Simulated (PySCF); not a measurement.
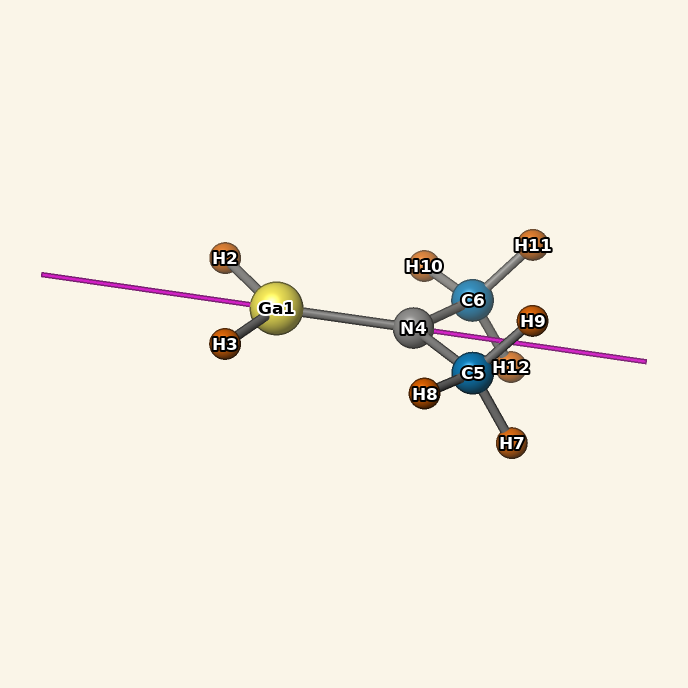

A line through the centre of mass is drawn in. Atoms fade into the background with distance from the viewer. The computed structure is the end point of a PBE0-D3(BJ)/def2-SVP optimisation. No frequency run is at hand to confirm it as a minimum.

**Is the line a proper rotation axis of the structure, and of what order?**

Yes, a C2 axis. A turn by 180° leaves Ga1, N4 in place and moves H2 ↔ H3; C5 ↔ C6; H7 ↔ H11; H8 ↔ H10; H9 ↔ H12. The point group is C2v.

Run time: the PBE0-D3(BJ)/def2-SVP geometry optimisation behind this (12 atoms in its input) took 34 s of wall time on one thread of Arm Neoverse V1, with a peak memory of 0.45 GiB. The host was shared with other jobs.
